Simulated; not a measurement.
# C4H12FGa: geometry relaxation (part 1 of 2)

C4H12FGa, computed with RKS PBE/def2-SVP.

The input holds or restrains some coordinates. It belongs to a series of runs on one base structure; here: pulled along the bonds that form and break, towards end B.

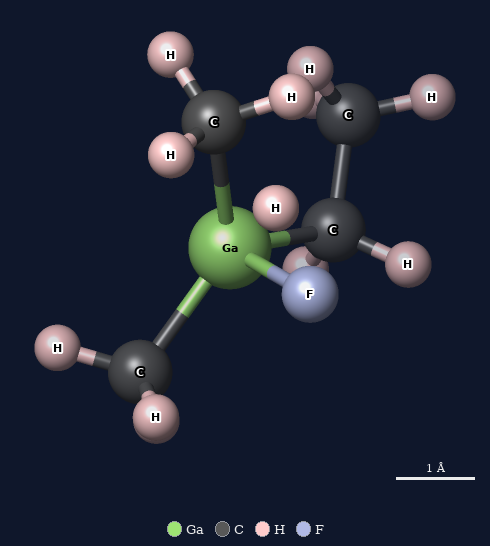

Figure 1. The input geometry (ball-and-stick view, seen at a tilt). Sticks mark near contacts. Bond lengths as drawn: C–C 1.52 Å, C–Ga 1.98 to 2.33 Å, C–H 1.11 Å and F–Ga 2.00 Å.

### Key numbers

| quantity | value |
| --- | --- |
| outcome | converged under the restraints of the input |
| total energy | −59411.2543 eV |
| mean-field energy | −59411.2543 eV |
| largest force (length of the vector) at the end, held atoms and coordinates included | 1.463 eV/Å |
| hardware | 4 threads of Arm Neoverse V2, 24 GiB of memory available, shared host |
| wall time | 33 s (CPU time 2 min) |
| peak memory | 0.25 GiB |

### Input
```yaml
crystal:
  periodic: [false, false, false]
  atoms:
    - { symbol: Ga, position_ang: [0.0, 0.0, 0.0] }
    - { symbol: C, position_ang: [0.0, 0.0, 2.33] }
    - { symbol: H, position_ang: [-0.9996, -0.3092, 2.7005] }
    - { symbol: H, position_ang: [0.7676, -0.7111, 2.7005] }
    - { symbol: H, position_ang: [0.232, 1.0203, 2.7005] }
    - { symbol: C, position_ang: [1.7147, 0.0, -0.99] }
    - { symbol: H, position_ang: [2.0443, -1.0462, -1.1602] }
    - { symbol: H, position_ang: [1.5782, 0.508, -1.9674] }
    - { symbol: C, position_ang: [2.7685, 0.7369, -0.1795] }
    - { symbol: H, position_ang: [3.6923, 0.1238, -0.1284] }
    - { symbol: H, position_ang: [2.9965, 1.7088, -0.6648] }
    - { symbol: H, position_ang: [2.3873, 0.9171, 0.8472] }
    - { symbol: C, position_ang: [-1.7147, 0.0, -0.99] }
    - { symbol: H, position_ang: [-2.2748, -0.9305, -0.7608] }
    - { symbol: H, position_ang: [-2.3188, 0.8797, -0.6846] }
    - { symbol: H, position_ang: [-1.513, 0.0508, -2.0803] }
    - { symbol: F, position_ang: [-0.2561, -1.8806, 0.6306] }
    - { symbol: H, position_ang: [-0.1762, -1.2937, 1.7624] }
basis:
  gaussian: { orbitals: def2-SVP }
hamiltonian:
  xc: pbe
relax:
  f_tol: 0.15
  max_steps: 25
  restrain:
    - { distance: [0, 16], at: 1.7, k: 30.0 }
    - { distance: [17, 1], at: 1.11, k: 30.0 }
    - { distance: [0, 1], at: 3.18, k: 30.0 }
    - { distance: [17, 16], at: 2.12, k: 30.0 }
output:
  orbitals: {}
```

Launched with:
```bash
dft run input.yaml --threads 4 --pin off --max-ram 5120MiB --backend cpu --events-out ev --progress --plain --runs-dir out
```

### What the program printed
```
The last accepted step is kept in [file] (removed where the run ends without a failure and the disk answers)
Engine: dft, aarch64-unknown-linux-gnu
Functional definition: PBE
  parameter kappa = 0.804
  parameter beta = 0.06672455060314922
  exchange = pbe_x(kappa = kappa, mu = beta*pi^2/3)
  correlation = pbe_c(beta = beta)
1831 factors; their error is unknown
mean field evaluation 1: about -59384.8903 eV, gradient 1.0e2 eV
mean field evaluation 2: about -59349.0242 eV, gradient 1.5e2 eV
mean field evaluation 4: about -59408.3382 eV, gradient 1.3e1 eV
mean field evaluation 8: about -59408.6951 eV, gradient 2.4e-1 eV
mean field evaluation 16: about -59408.6206 eV, gradient 2.5e-3 eV
mean field -59408.62060036 eV, -2183.2265384539 hartree, gradient 2.2e-5 eV, S^2 0.000000; 0 other end points of the search recorded, 0 dependent functions left out
the calculation of the forces begins
reference -59408.62064336 eV, -2183.2265400340 hartree; 38, 38 occupied and 124, 124 virtual orbitals, 1831 factors
relax step   1: F+E_penalty+E_count = -59408.62060036 eV  Δ(F+E_penalty+E_count) = +0.000e0 eV  max|allowed force component| = 2.953e0 eV/Å  E_restraint = 24.31230517 eV  max|allowed force component, restraints' pulls added| = 2.319e1 eV/Å  Δτ_max = 0.0000 Å  (31 SCF iters, accepted)
  distance Ga 0 - F 16 = 2.0000 Å
  distance H 17 - C 1 = 1.4237 Å
  distance Ga 0 - C 1 = 2.3300 Å
  distance H 17 - F 16 = 1.2774 Å
these checks for a lower state are left out or cut short: starts, cluster_reference, orbital_swaps, neighbouring_geometries, increment
1831 factors; their error is unknown
mean field -59408.11845630 eV, -2183.2080850000 hartree, gradient 2.4e-5 eV, S^2 0.000000; 0 other end points of the search recorded, 0 dependent functions left out
[... from here on the field's lines of each further geometry are left out, up to the last ...]
relax step   2: F+E_penalty+E_count = -59408.11845630 eV  Δ(F+E_penalty+E_count) = +5.021e-1 eV  max|allowed force component| = 2.565e0 eV/Å  E_restraint = 10.10375024 eV  max|allowed force component, restraints' pulls added| = 1.640e1 eV/Å  Δτ_max = 0.1949 Å  (36 SCF iters, accepted)
relax step   3: F+E_penalty+E_count = -59408.30093896 eV  Δ(F+E_penalty+E_count) = -1.825e-1 eV  max|allowed force component| = 3.280e0 eV/Å  E_restraint = 1.75168378 eV  max|allowed force component, restraints' pulls added| = 6.238e0 eV/Å  Δτ_max = 0.1933 Å  (35 SCF iters, accepted)
relax step   4: F+E_penalty+E_count = -59409.68022263 eV  Δ(F+E_penalty+E_count) = -1.379e0 eV  max|allowed force component| = 2.180e0 eV/Å  E_restraint = 0.08758635 eV  max|allowed force component, restraints' pulls added| = 1.946e0 eV/Å  Δτ_max = 0.1994 Å  (30 SCF iters, accepted)
relax step   5: F+E_penalty+E_count = -59410.66698311 eV  Δ(F+E_penalty+E_count) = -9.868e-1 eV  max|allowed force component| = 1.635e0 eV/Å  E_restraint = 0.04322480 eV  max|allowed force component, restraints' pulls added| = 1.665e0 eV/Å  Δτ_max = 0.1950 Å  (30 SCF iters, accepted)
relax step   6: F+E_penalty+E_count = -59410.99265625 eV  Δ(F+E_penalty+E_count) = -3.257e-1 eV  max|allowed force component| = 1.306e0 eV/Å  E_restraint = 0.04945771 eV  max|allowed force component, restraints' pulls added| = 4.457e-1 eV/Å  Δτ_max = 0.1930 Å  (30 SCF iters, accepted)
relax step   7: F+E_penalty+E_count = -59411.07056921 eV  Δ(F+E_penalty+E_count) = -7.791e-2 eV  max|allowed force component| = 1.393e0 eV/Å  E_restraint = 0.04079293 eV  max|allowed force component, restraints' pulls added| = 4.262e-1 eV/Å  Δτ_max = 0.1967 Å  (28 SCF iters, accepted)
relax step   8: F+E_penalty+E_count = -59411.12411009 eV  Δ(F+E_penalty+E_count) = -5.354e-2 eV  max|allowed force component| = 1.506e0 eV/Å  E_restraint = 0.04001607 eV  max|allowed force component, restraints' pulls added| = 5.248e-1 eV/Å  Δτ_max = 0.1977 Å  (28 SCF iters, accepted)
relax step   9: F+E_penalty+E_count = -59411.15780959 eV  Δ(F+E_penalty+E_count) = -3.370e-2 eV  max|allowed force component| = 1.354e0 eV/Å  E_restraint = 0.03858099 eV  max|allowed force component, restraints' pulls added| = 5.798e-1 eV/Å  Δτ_max = 0.1952 Å  (28 SCF iters, accepted)
relax step  10: F+E_penalty+E_count = -59411.21182461 eV  Δ(F+E_penalty+E_count) = -5.402e-2 eV  max|allowed force component| = 1.365e0 eV/Å  E_restraint = 0.03933443 eV  max|allowed force component, restraints' pulls added| = 2.675e-1 eV/Å  Δτ_max = 0.2000 Å  (28 SCF iters, accepted)
relax step  11: F+E_penalty+E_count = -59411.23847164 eV  Δ(F+E_penalty+E_count) = -2.665e-2 eV  max|allowed force component| = 1.380e0 eV/Å  E_restraint = 0.03575072 eV  max|allowed force component, restraints' pulls added| = 1.311e-1 eV/Å  Δτ_max = 0.2000 Å  (29 SCF iters, accepted)
relax step  12: F+E_penalty+E_count = -59411.24362801 eV  Δ(F+E_penalty+E_count) = -5.156e-3 eV  max|allowed force component| = 1.399e0 eV/Å  E_restraint = 0.03411816 eV  max|allowed force component, restraints' pulls added| = 4.131e-1 eV/Å  Δτ_max = 0.1950 Å  (28 SCF iters, accepted)
the calculation of the forces begins
reference -59411.25427141 eV, -2183.3233240796 hartree; 38, 38 occupied and 124, 124 virtual orbitals, 1831 factors
relax step  13: F+E_penalty+E_count = -59411.25422569 eV  Δ(F+E_penalty+E_count) = -1.060e-2 eV  max|allowed force component| = 1.386e0 eV/Å  E_restraint = 0.03347727 eV  max|allowed force component, restraints' pulls added| = 6.819e-2 eV/Å  Δτ_max = 0.2000 Å  (30 SCF iters, accepted)
  distance Ga 0 - F 16 = 1.7468 Å
  distance H 17 - C 1 = 1.1105 Å
  distance Ga 0 - C 1 = 3.1797 Å
  distance H 17 - F 16 = 2.1262 Å
1831 factors; their error is unknown
mean field evaluation 128: about -59411.2542 eV, gradient 1.0e-4 eV
```

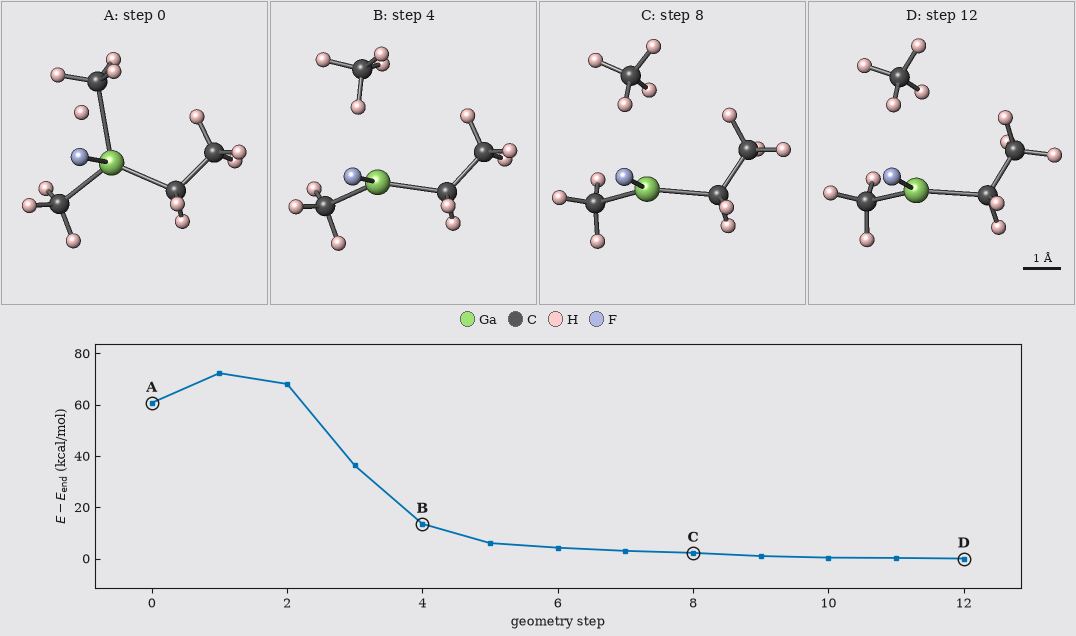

Figure 2. Frames of the restrained relaxation (ball-and-stick view, seen at a tilt) above the curves, on which the letters mark them (the first geometry is step 0 here and step 1 in the log).

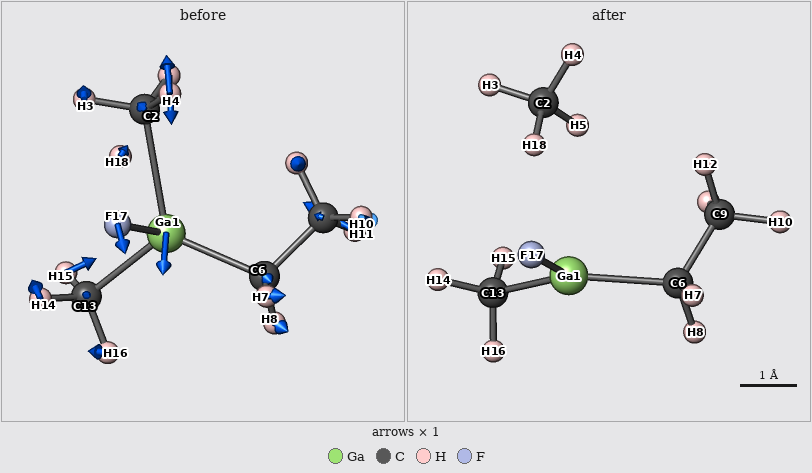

Figure 3. Before (left) and after (right) the restrained relaxation, at one scale (ball-and-stick view, seen at a tilt). The blue arrows give the displacements, at true length. The energy falls by 60.7 kcal/mol in 12 geometry steps. Largest force component: 3 eV/Å at the start, 1.4 eV/Å at the end. The atom that moves furthest after the best rigid fit is H11 (1.10 Å). By element the largest moves are H 1.10 Å, Ga 0.95 Å, F 0.65 Å, C 0.30 Å. Among the contacts that change: Ga1–C2 2.330 → 3.180 Å, C2–H18 1.424 → 1.110 Å, Ga1–F17 2.000 → 1.747 Å, C6–C9 1.520 → 1.538 Å. New bonds form: C2–H18 (1.42 → 1.11 Å). Among the angles that change: C13–Ga1–F17 92.7° → 112.8°, C6–Ga1–C13 120.0° → 134.6°, C6–Ga1–F17 105.6° → 112.5°. (Atoms are counted from 1 in the order of the input.)

```
mean field -59411.25422569 eV, -2183.3233223995 hartree, gradient 2.1e-5 eV, S^2 0.000000; 1 other end points of the search recorded, 0 dependent functions left out
the calculation of the forces begins
reference -59411.25427141 eV, -2183.3233240796 hartree; 38, 38 occupied and 124, 124 virtual orbitals, 1831 factors
Total energy: -59411.25427141 eV, -2183.3233240796 hartree
Atom 0 at     0.028467    -0.689339    -0.640254 Å, force     0.073363     1.308721    -0.615169 eV/Å
Atom 1 at    -0.052674    -0.193534     2.499466 Å, force    -0.017878     0.056498    -0.027672 eV/Å
Atom 2 at    -1.067580    -0.014722     2.904352 Å, force     0.038734     0.002460    -0.013077 eV/Å
Atom 3 at     0.675409    -0.261590     3.330557 Å, force    -0.016033    -0.016049    -0.032280 eV/Å
Atom 4 at     0.233132     0.666949     1.855878 Å, force    -0.031085    -0.038107     0.068191 eV/Å
Atom 5 at     1.898749    -0.197931    -1.096773 Å, force     0.039542    -0.008462     0.016712 eV/Å
Atom 6 at     2.450577    -1.158891    -1.178726 Å, force    -0.011460     0.011865    -0.001525 eV/Å
Atom 7 at     1.902736     0.256201    -2.111415 Å, force    -0.017606    -0.004609     0.008901 eV/Å
Atom 8 at     2.598630     0.735543    -0.094469 Å, force     0.028297     0.027302    -0.022120 eV/Å
Atom 9 at     3.652503     0.929300    -0.392669 Å, force    -0.030850     0.009629     0.024276 eV/Å
Atom 10 at     2.099960     1.725598    -0.018636 Å, force     0.001485    -0.022661    -0.016874 eV/Å
Atom 11 at     2.625351     0.310646     0.930255 Å, force     0.011182    -0.022257    -0.024905 eV/Å
Atom 12 at    -1.736829     0.144934    -0.939237 Å, force     0.018528    -0.021967    -0.007262 eV/Å
Atom 13 at    -2.527194    -0.472373    -0.470613 Å, force    -0.004322     0.004663    -0.000315 eV/Å
Atom 14 at    -1.773820     1.166990    -0.512195 Å, force     0.004465     0.009065     0.001009 eV/Å
Atom 15 at    -1.944360     0.226490    -2.025864 Å, force    -0.001605    -0.003052     0.001309 eV/Å
Atom 16 at    -0.085030    -2.262318     0.110917 Å, force    -0.093173    -1.385531     0.459818 eV/Å
Atom 17 at    -0.049827    -1.137852     1.915125 Å, force     0.008415     0.092492     0.180983 eV/Å
Dipole moment:     0.051881     0.438874    -0.150070 e Å
```

### Trajectory as extended XYZ (Å, eV, eV/Å), 13 frames, from step=1 to step=13
```
18
Properties=species:S:1:pos:R:3:forces:R:3 step=1 energy=-59408.62060
Ga    0.0000    0.0000    0.0000   -0.5066  -0.9263   0.1894
C     0.0000    0.0000    2.3300   -0.3393  -0.3031  -1.1548
H    -0.9996   -0.3092    2.7005   -0.1304   0.3417   0.4629
H     0.7676   -0.7111    2.7005    0.4143   0.2239   0.7044
H     0.2320    1.0203    2.7005    0.0556  -0.2443  -0.0798
C     1.7147    0.0000   -0.9900   -0.1017   0.2377   0.0959
H     2.0443   -1.0462   -1.1602   -0.3675  -0.0441  -0.1405
H     1.5782    0.5080   -1.9674   -0.1295  -0.3131  -0.0866
C     2.7685    0.7369   -0.1795    0.3973   0.0902   0.0442
H     3.6923    0.1238   -0.1284    0.1719   0.3411   0.1999
H     2.9965    1.7088   -0.6648    0.2059   0.0416   0.3202
H     2.3873    0.9171    0.8472    0.5356   0.1894   0.1223
C    -1.7147    0.0000   -0.9900   -0.2791   0.6632   0.2461
H    -2.2748   -0.9305   -0.7608    0.0804   0.1115   0.0510
H    -2.3188    0.8797   -0.6846   -0.2536  -0.0882  -0.2422
H    -1.5130    0.0508   -2.0803   -0.0223   0.0604   0.0736
F    -0.2561   -1.8806    0.6306    0.2180  -0.3818   2.1475
H    -0.1762   -1.2937    1.7624    0.0511   0.0005  -2.9535
18
Properties=species:S:1:pos:R:3:forces:R:3 step=2 energy=-59408.11846
Ga   -0.0139   -0.0898   -0.1724   -0.2834  -1.4471   1.0739
C    -0.0062   -0.0345    2.4785   -0.4297  -1.0043  -1.7772
H    -1.0217   -0.3134    2.7253   -0.8133   0.0931   1.5681
H     0.7881   -0.7246    2.7294    0.9733  -0.2904   1.9321
H     0.2334    1.0211    2.7114    0.0827  -0.2354  -0.6802
C     1.7257    0.0005   -0.9998    0.3269   0.2747  -0.0603
H     2.0409   -1.0481   -1.1640   -0.2362  -0.0899  -0.1820
H     1.5781    0.5043   -1.9724    0.0369  -0.2101  -0.2642
C     2.7729    0.7384   -0.1784    0.2141   0.0813   0.0578
H     3.6965    0.1288   -0.1251    0.1831   0.2857   0.1703
H     3.0004    1.7105   -0.6600    0.2020   0.0634   0.2820
H     2.3954    0.9198    0.8492    0.4329   0.1446   0.0904
C    -1.7339    0.0046   -1.0017   -0.8180   0.6224  -0.0540
H    -2.2761   -0.9300   -0.7606    0.0339   0.0763   0.0088
H    -2.3248    0.8823   -0.6869   -0.2586   0.0565  -0.2115
H    -1.5164    0.0523   -2.0838   -0.2174   0.0841  -0.1944
F    -0.2515   -1.8796    0.4947    0.2973  -0.4092   0.8049
H    -0.1589   -1.1686    1.8825    0.2735   1.9043  -2.5645
18
Properties=species:S:1:pos:R:3:forces:R:3 step=3 energy=-59408.30094
Ga   -0.0265   -0.2086   -0.3113    0.0738  -0.7381   0.8455
C    -0.0129   -0.0669    2.6205   -0.0905  -0.2281  -0.9017
H    -1.0458   -0.3144    2.7810   -1.0931   0.0430   2.2957
H     0.8130   -0.7353    2.7953    1.1297  -0.3564   2.7264
H     0.2351    1.0189    2.6816   -0.0360  -0.6154  -1.1733
C     1.7365    0.0037   -1.0057    0.4361   0.1585  -0.1931
H     2.0386   -1.0488   -1.1688   -0.0400  -0.0622  -0.2338
H     1.5820    0.5017   -1.9792    0.1535  -0.1508  -0.3098
C     2.7765    0.7408   -0.1758    0.0803   0.0681   0.0671
H     3.7006    0.1346   -0.1217    0.1907   0.2402   0.1529
H     3.0048    1.7128   -0.6536    0.1926   0.0920   0.2483
H     2.4032    0.9224    0.8518    0.3531   0.1286   0.1045
C    -1.7562    0.0140   -1.0102   -0.9715   0.4454  -0.2752
H    -2.2778   -0.9275   -0.7614   -0.1211   0.0660  -0.0624
H    -2.3319    0.8888   -0.6893   -0.2898   0.2655  -0.1233
H    -1.5262    0.0560   -2.0900   -0.4061   0.0956  -0.2898
F    -0.2434   -1.9038    0.3052    0.2977  -0.9425   0.4022
H    -0.1412   -1.0141    1.9973    0.1406   1.4907  -3.2803
```
